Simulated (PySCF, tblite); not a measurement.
# C₇H₉GeNO: geometry, infrared bands and NMR shifts

Wanted: the infrared bands and NMR shifts of C₇H₉GeNO (`C#CC#[C][GeH2][N](C)C(C)=O`), by calculation.

The runs use tblite 0.8.0 and PySCF 2.14.0, with density-fitted response routines of our own; the level of theory stands in each step. All values are computed, except where a source is named. Atoms count from 0, in the outputs and in this text.

### 1 The molecule as given

19 atoms, charge 0, multiplicity 1; geometry from: force field or distance geometry start.

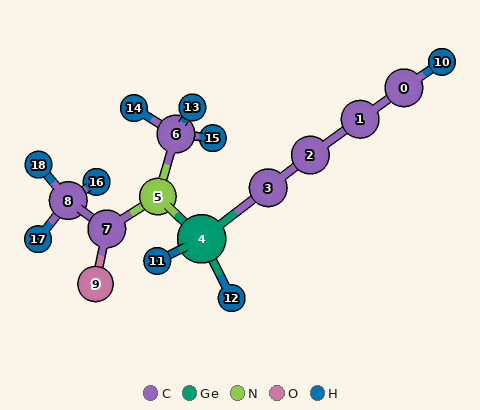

As it starts; carbon purple, germanium teal, nitrogen green, oxygen pink, hydrogen blue, atoms numbered.

### 2 Optimising the geometry with GFN2-xTB

What the job is given:

```
{"job": {"kind": "relax", "xc": "GFN2-xTB", "basis": "xTB"}, "charge": 0, "multiplicity": 1}
C      5.647600    -0.471900    -0.408200
C      4.432700    -0.527000    -0.605800
C      3.053400    -0.595200    -0.832900
C      1.857400    -0.638300    -1.068700
Ge    -0.012300    -0.730400    -1.435500
N     -0.988500    -0.063800     0.020600
C     -0.311200     0.416300     1.206600
C     -2.409000    -0.053000    -0.103900
C     -3.292100     0.438600     0.977900
O     -2.885200    -0.506500    -1.202800
H      6.686900    -0.414500    -0.261300
H     -0.467400    -2.163200    -1.819200
H     -0.285200     0.178900    -2.658500
H      0.594300    -0.209100     1.395000
H     -0.978100     0.288100     2.104300
H     -0.051800     1.473700     1.043700
H     -3.011500     1.444000     1.336100
H     -4.313400     0.487400     0.529900
H     -3.276300    -0.329800     1.775100
```

On the command line:

```bash
> OMP_NUM_THREADS=1 python probes_run.py task.json out
```

This one command runs all jobs of the session in turn.

Standard output:

```text
step      E/eV     max force
  0    -771.58748    4.269
  1    -771.80339    4.572
  2    -771.92134    3.339
  3    -771.99027    1.992
  4    -772.03976    0.640
  5    -772.05910    1.146
  6    -772.08558    0.910
  7    -772.11132    0.752
  8    -772.13982    0.539
  9    -772.15762    0.403
 10    -772.17550    0.339
 11    -772.19242    0.401
 12    -772.20835    0.521
 13    -772.22107    0.362
 14    -772.22946    0.197
 15    -772.23452    0.172
 16    -772.23790    0.188
 17    -772.24082    0.127
 18    -772.24400    0.148
 19    -772.24708    0.122
 20    -772.24966    0.153
 21    -772.25196    0.133
 22    -772.25440    0.113
 23    -772.25680    0.111
 24    -772.25852    0.099
 25    -772.25946    0.072
 26    -772.26012    0.064
 27    -772.26085    0.075
 28    -772.26170    0.082
 29    -772.26257    0.072
 30    -772.26339    0.088
 31    -772.26419    0.072
 32    -772.26502    0.086
 33    -772.26589    0.091
 34    -772.26684    0.084
 35    -772.26805    0.108
 36    -772.26972    0.112
 37    -772.27190    0.151
 38    -772.27450    0.175
 39    -772.27741    0.160
 40    -772.28016    0.153
 41    -772.28236    0.130
 42    -772.28338    0.173
 43    -772.28467    0.124
 44    -772.28566    0.070
 45    -772.28677    0.070
 46    -772.28758    0.083
 47    -772.28906    0.114
 48    -772.29071    0.100
 49    -772.29242    0.077
 50    -772.29337    0.165
 51    -772.29225    0.181
 52    -772.29473    0.083
 53    -772.29522    0.070
 54    -772.29658    0.057
 55    -772.29698    0.051
 56    -772.29791    0.056
 57    -772.29820    0.050
 58    -772.29861    0.043
 59    -772.29893    0.049
 60    -772.29928    0.037
 61    -772.29946    0.025
 62    -772.29954    0.017
 63    -772.29960    0.014
 64    -772.29968    0.016
 65    -772.29975    0.018
 66    -772.29981    0.013
 67    -772.29985    0.014
 68    -772.29988    0.015
 69    -772.29991    0.014
 70    -772.29994    0.012
 71    -772.29998    0.012
 72    -772.30002    0.014
 73    -772.30005    0.012
 74    -772.30009    0.013
 75    -772.30012    0.013
 76    -772.30016    0.012
 77    -772.30019    0.013
 78    -772.30023    0.014
 79    -772.30025    0.012
 80    -772.30028    0.010
 81    -772.30032    0.010
```

The steps of the relaxation: (not every step is listed)

| step | energy from step 0 (eV) | largest force (eV/Å) |
| --- | --- | --- |
| 0 | 0.0000 | 4.2689 |
| 1 | -0.2159 | 4.5718 |
| 2 | -0.3339 | 3.3390 |
| 3 | -0.4028 | 1.9921 |
| 4 | -0.4523 | 0.6404 |
| 5 | -0.4716 | 1.1461 |
| 6 | -0.4981 | 0.9096 |
| 7 | -0.5238 | 0.7517 |
| 8 | -0.5523 | 0.5389 |
| 14 | -0.6420 | 0.1969 |
| 20 | -0.6622 | 0.1531 |
| 26 | -0.6726 | 0.0642 |
| 32 | -0.6775 | 0.0862 |
| 38 | -0.6870 | 0.1754 |
| 44 | -0.6982 | 0.0700 |
| 50 | -0.7059 | 0.1646 |
| 56 | -0.7104 | 0.0557 |
| 62 | -0.7121 | 0.0175 |
| 68 | -0.7124 | 0.0154 |
| 74 | -0.7126 | 0.0135 |
| 76 | -0.7127 | 0.0119 |
| 77 | -0.7127 | 0.0135 |
| 78 | -0.7128 | 0.0144 |
| 79 | -0.7128 | 0.0121 |
| 80 | -0.7128 | 0.0105 |
| 81 | -0.7128 | 0.0099 |

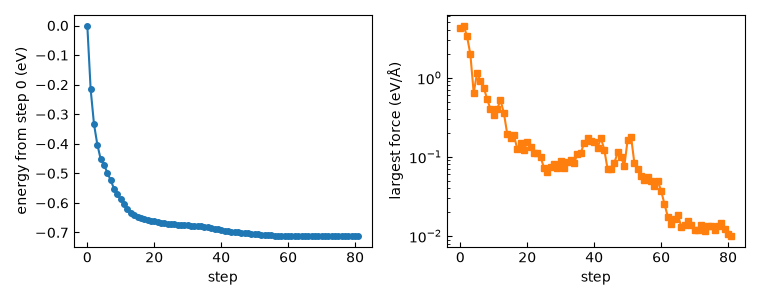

Energy and force, step by step.

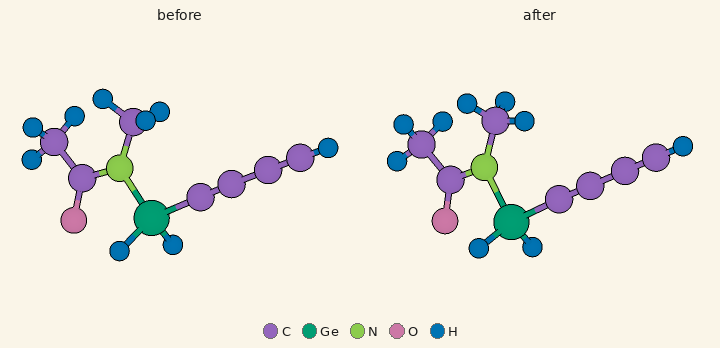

The geometry before (left) and after (right).

Close pairs (by a distance rule), those that changed most:

| bond | before (Å) | after (Å) | change (Å) |
| --- | --- | --- | --- |
| N5–C7 | 1.426 | 1.335 | -0.091 |
| Ge4–H11 | 1.552 | 1.494 | -0.058 |
| Ge4–H12 | 1.548 | 1.494 | -0.055 |
| C7–O9 | 1.281 | 1.231 | -0.050 |
| C1–C2 | 1.400 | 1.359 | -0.041 |
| C6–H14 | 1.126 | 1.093 | -0.032 |
| C8–H17 | 1.116 | 1.086 | -0.030 |
| C0–C1 | 1.232 | 1.205 | -0.027 |

The end geometry stands in the next job.

### 3 Infrared spectrum with GFN2-xTB

What the job is given:

```
{"job": {"kind": "ir", "xc": "GFN2-xTB", "basis": "xTB"}, "charge": 0, "multiplicity": 1}
C      5.421885    -0.473791    -0.355704
C      4.241352    -0.540251    -0.588309
C      2.910332    -0.609098    -0.853404
C      1.720684    -0.670194    -1.088930
Ge    -0.134714    -0.760148    -1.524119
N     -0.909852    -0.053802     0.048456
C     -0.284719     0.397814     1.264717
C     -2.227562    -0.053026    -0.168546
C     -3.166881     0.456963     0.884648
O     -2.608128    -0.484099    -1.256908
H      6.449835    -0.422000    -0.155906
H     -0.519909    -2.193019    -1.696236
H     -0.386233     0.143831    -2.686178
H      0.792788     0.279042     1.153926
H     -0.618244    -0.191248     2.123268
H     -0.502033     1.451846     1.457309
H     -2.916772     1.483787     1.144753
H     -4.184381     0.414422     0.506474
H     -3.087251    -0.152617     1.783228
```

Standard output:

```text
mode    cm-1     km/mol
  1      40.5      0.36
  2      43.2      0.79
  3     106.7      0.38
  4     129.1      1.83
  5     140.6      8.18
  6     148.0      5.66
  7     167.9     39.04
  8     181.9      0.44
  9     224.6      1.95
 10     243.2      1.50
 11     256.4      1.28
 12     281.5     13.73
 13     317.1     20.64
 14     370.4     64.49
 15     397.8      1.03
 16     400.7      0.81
 17     465.3     90.92
 18     518.3      6.05
 19     559.1     49.97
 20     619.6     58.12
 21     640.7     12.85
 22     642.6     23.24
 23     666.7     11.36
 24     673.3    215.03
 25     773.3    144.20
 26     875.8     29.24
 27    1002.7     17.22
 28    1004.8     23.11
 29    1021.3     25.11
 30    1102.4      0.63
 31    1119.0     59.11
 32    1193.9     84.57
 33    1371.9     13.00
 34    1401.8     88.33
 35    1444.2    137.32
 36    1456.2    118.37
 37    1460.6      6.79
 38    1478.0     11.44
 39    1483.7     10.53
 40    1638.5    445.90
 41    2006.9    173.84
 42    2055.2    416.28
 43    2184.9     16.68
 44    2270.6     34.46
 45    2943.7     38.02
 46    2960.6     38.88
 47    3007.3      4.53
 48    3015.2     13.81
 49    3022.9      8.27
 50    3060.0      8.88
 51    3402.3     10.48
```

The strongest bands and the atoms that carry them (share of the mass-weighted mode):

| cm⁻¹ | km/mol | atoms |
| --- | --- | --- |
| 465 | 90.9 | H12 39 %, H11 38 % |
| 673 | 215.0 | H12 62 %, H11 29 % |
| 773 | 144.2 | H12 50 %, H11 48 % |
| 1444 | 137.3 | C7 26 %, N5 23 % |
| 1456 | 118.4 | H18 35 %, H16 25 %, C7 10 %, H17 10 % |
| 1638 | 445.9 | C7 64 %, O9 31 % |
| 2007 | 173.8 | H11 51 %, H12 49 % |
| 2055 | 416.3 | H12 50 %, H11 48 % |

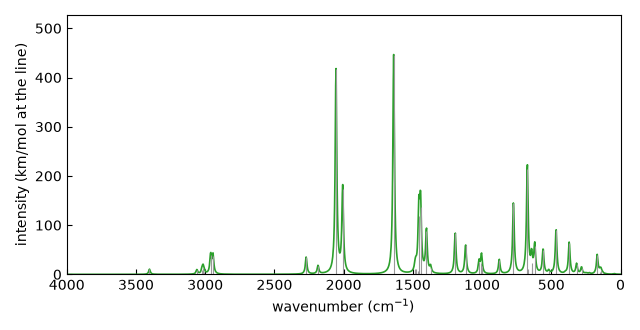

The infrared spectrum from these modes, unscaled. Lines are broadened to a width of 14 cm⁻¹ (Lorentzian).

### 4 Nuclear shieldings: PBE0/pcSseg-1

Same as in step 3 but for these lines:

```diff
@@ -1,2 +1,2 @@
-{"job": {"kind": "ir", "xc": "GFN2-xTB", "basis": "xTB"}, "charge": 0, "multiplicity": 1}
+{"job": {"kind": "nmr", "xc": "PBE0", "basis": "pcSseg-1"}, "charge": 0, "multiplicity": 1}
 C      5.421885    -0.473791    -0.355704
```

Method: GIAO PBE0/pcSseg-1 NMR shielding, non-relativistic, gas phase.

Standard output:

```text
coarse grid: 76224 points
cycle   1  E = -2477.8445533231  dE =  9.344e-01  |g| = 1.218e+00  |ddm| = 4.541e+00
cycle   2  E = -2477.3531485983  dE =  4.914e-01  |g| = 1.959e+00  |ddm| = 3.065e+00
cycle   3  E = -2477.9880377101  dE = -6.349e-01  |g| = 5.229e-01  |ddm| = 2.587e+00
cycle   4  E = -2478.0369378029  dE = -4.890e-02  |g| = 1.126e-01  |ddm| = 4.505e-01
cycle   5  E = -2478.0380879640  dE = -1.150e-03  |g| = 6.607e-02  |ddm| = 1.143e-01
cycle   6  E = -2478.0390116193  dE = -9.237e-04  |g| = 2.221e-02  |ddm| = 6.295e-02
cycle   7  E = -2478.0391296906  dE = -1.181e-04  |g| = 8.163e-03  |ddm| = 2.215e-02
cycle   8  E = -2478.0391451378  dE = -1.545e-05  |g| = 1.425e-03  |ddm| = 6.863e-03
cycle   9  E = -2478.0391455561  dE = -4.182e-07  |g| = 3.457e-04  |ddm| = 1.730e-03
final grid: 162048 points
cycle  10  E = -2478.0391502263  dE =  1.522e-08  |g| = 5.954e-04  |ddm| = 1.823e-03
cycle  11  E = -2478.0391499229  dE =  3.034e-07  |g| = 1.276e-03  |ddm| = 1.545e-03
cycle  12  E = -2478.0391503111  dE = -3.882e-07  |g| = 1.023e-04  |ddm| = 1.083e-03
cycle  13  E = -2478.0391503135  dE = -2.363e-09  |g| = 3.232e-05  |ddm| = 9.947e-05
cycle  14  E = -2478.0391503137  dE = -2.519e-10  |g| = 8.356e-06  |ddm| = 3.032e-05
converged SCF energy = -2478.0391503137

GIAO shielding tensors (ppm)
atom      isotropic    diamagn.    paramagn.     s11        s22        s33       span
  0 C      113.509     263.353    -149.843     35.116     37.797    267.615    232.499
  1 C      112.978     245.383    -132.405     23.802     24.330    290.803    267.001
  2 C       85.443     246.933    -161.490     -5.054      1.750    259.633    264.687
  3 C      101.580     270.915    -169.335      3.054      4.914    296.772    293.718
  4 Ge    1494.889    2755.244   -1260.355   1401.790   1489.044   1593.834    192.043
  5 N      137.444     335.653    -198.209     31.086    135.869    245.376    214.290
  6 C      154.845     247.608     -92.763    137.262    144.445    182.828     45.566
  7 C        5.133     249.222    -244.089    -59.767    -19.994     95.159    154.927
  8 C      166.153     249.526     -83.373    152.608    156.286    189.565     36.957
  9 O      -93.745     405.068    -498.812   -305.579   -183.713    208.058    513.637
 10 H       30.378      34.328      -3.950     24.931     24.988     41.216     16.286
 11 H       26.576      28.793      -2.217     19.323     22.183     38.222     18.899
 12 H       26.537      28.929      -2.392     19.248     22.247     38.114     18.866
 13 H       28.156      32.440      -4.284     21.708     29.698     33.062     11.353
 14 H       28.935      31.829      -2.894     24.907     26.681     35.218     10.311
 15 H       28.922      32.081      -3.159     24.938     26.698     35.130     10.192
 16 H       29.648      29.146       0.502     25.440     29.192     34.311      8.872
 17 H       29.509      25.722       3.787     24.953     27.937     35.636     10.683
 18 H       29.651      28.624       1.028     25.562     28.884     34.509      8.947
```

Run time: 2.1 min. Hardware: 1 thread of AMD EPYC, shared host; peak memory 1 GiB.

Shifts follow as δ = σ(reference) − σ, with reference shieldings (ppm) from runs at the same level and on the same kind of geometry: ¹H TMS 31.72, ¹³C TMS 186.9, ¹⁵N NH3 267.7, ¹⁷O H2O 336.1, ⁷³Ge GeMe4 1331. The references are single molecules in the gas phase, so shifts against H2O, NH3, PH3, H3PO4 or CFCl3 are not on the usual liquid scales and can be off by tens of ppm. Atoms listed in one row are averaged.

| atoms | environment | σ (ppm) | δ (ppm) |
| --- | --- | --- | --- |
| C7 | amide carbonyl carbon | 5.1 | 181.8 |
| C2 | alkyne carbon | 85.4 | 101.5 |
| C3 | alkyne carbon | 101.6 | 85.3 |
| C1 | alkyne carbon | 113.0 | 73.9 |
| C0 | terminal alkyne carbon | 113.5 | 73.4 |
| C6 | methyl carbon bonded to N | 154.8 | 32.1 |
| C8 | methyl carbon α to a carbonyl | 166.2 | 20.8 |
| H11, H12 | hydrogen on a germanium bonded to C, N | 26.56 | 5.16 |
| H13, H14, H15 | hydrogen on a methyl carbon bonded to N | 28.67 | 3.05 |
| H16, H17, H18 | hydrogen on a methyl carbon α to a carbonyl | 29.60 | 2.11 |
| H10 | hydrogen on a terminal alkyne carbon | 30.38 | 1.34 |
| Ge4 | germanium bonded to C, N, 2 H | 1495 | -164 |
| N5 | amide-type nitrogen | 137.4 | 130.3 |
| O9 | amide-type carbonyl oxygen | -93.7 | 429.8 |

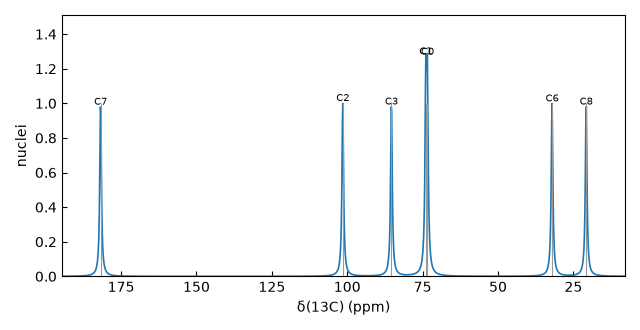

¹³C lines at the computed shifts, without couplings. Lines are broadened to a width of 0.64 ppm (Lorentzian).

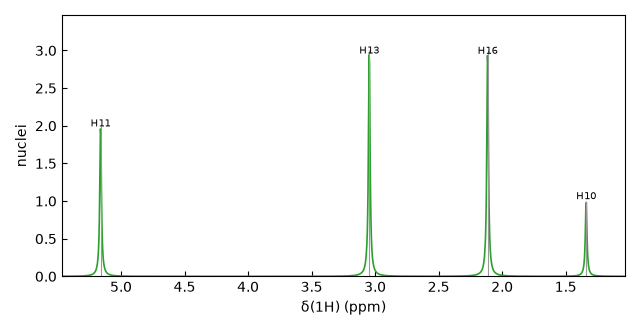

¹H lines at the computed shifts, without couplings. Lines are broadened to a width of 0.02 ppm (Lorentzian).

Charges from the same density, by scheme (e):

| atoms | Mulliken | IAO | Hirshfeld | ESP fit |
| --- | --- | --- | --- | --- |
| C0 | -0.41 | -0.19 | -0.07 | -0.38 |
| C1 | 0.24 | -0.03 | -0.04 | 0.05 |
| C2 | 0.15 | -0.03 | -0.04 | 0.08 |
| C3 | -0.42 | -0.30 | -0.13 | -0.35 |
| Ge4 | 0.75 | 0.80 | 0.40 | 0.56 |
| N5 | -0.88 | -0.40 | -0.14 | -0.25 |
| C6 | -0.05 | -0.31 | -0.07 | -0.37 |
| C7 | 0.44 | 0.43 | 0.17 | 0.69 |
| C8 | -0.24 | -0.47 | -0.12 | -0.62 |
| O9 | -0.48 | -0.51 | -0.27 | -0.59 |

Hirshfeld charges:

C0 -0.07; C1 -0.04; C2 -0.04; C3 -0.13; Ge4 0.40; N5 -0.14; C6 -0.07; C7 0.17; C8 -0.12; O9 -0.27; H10 0.10; H11 -0.05; H12 -0.05; H13 0.04; H14 0.04; H15 0.04; H16 0.05; H17 0.06; H18 0.06

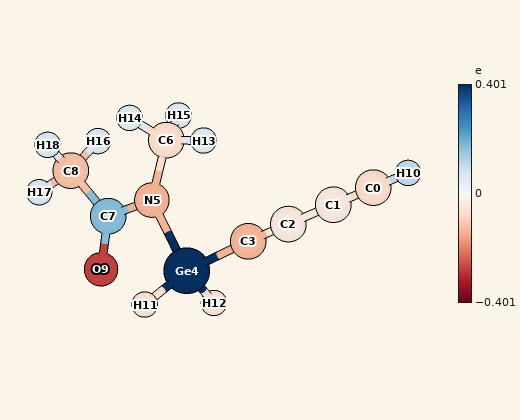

Hirshfeld charges, as colours on the atoms.

Mayer bond orders: C0–C1 2.22, C1–C2 0.89, C2–C3 2.36, C3–Ge4 0.80, Ge4–N5 0.68, N5–C6 0.93, N5–C7 1.16, C7–C8 1.04, C7–O9 1.72.

### 5 What came out

| quantity | value |
| --- | --- |
| strongest single infrared mode (GFN2-xTB) | 1638 cm⁻¹, 446 km/mol |
| zero-point energy (GFN2-xTB) | 82.9 kcal/mol |
| ¹³C shifts against TMS (PBE0/pcSseg-1) | 181.8, 101.5, 85.3, 73.9, 73.4, 32.1, 20.8 ppm |
| ¹H shifts against TMS (PBE0/pcSseg-1, means over atoms taken as alike) | 5.16, 3.05, 2.11, 1.34 ppm |
| ⁷³Ge shifts against GeMe4 (PBE0/pcSseg-1) | -164 ppm |
| ¹⁵N shifts against NH3 (PBE0/pcSseg-1) | 130.3 ppm |
| ¹⁷O shifts against H2O (PBE0/pcSseg-1) | 429.8 ppm |

What this shows: The optimisation took 81 steps and gained 0.713 eV; among the close pairs (by a distance rule), N5–C7 changed most, from 1.426 to 1.335 Å. No mode is imaginary among the 51: a minimum at this level. The strongest single mode, at 1638 cm⁻¹, moves mainly C7. Unscaled tight-binding wavenumbers are off by several per cent, some by more. Its intensities can rank the bands wrongly. At PBE0/pcSseg-1: The largest span, 514 ppm, is at O9, where the paramagnetic term is -499 ppm. Spin-orbit coupling is left out, which matters for shieldings and couplings at and beside the heavy atoms.
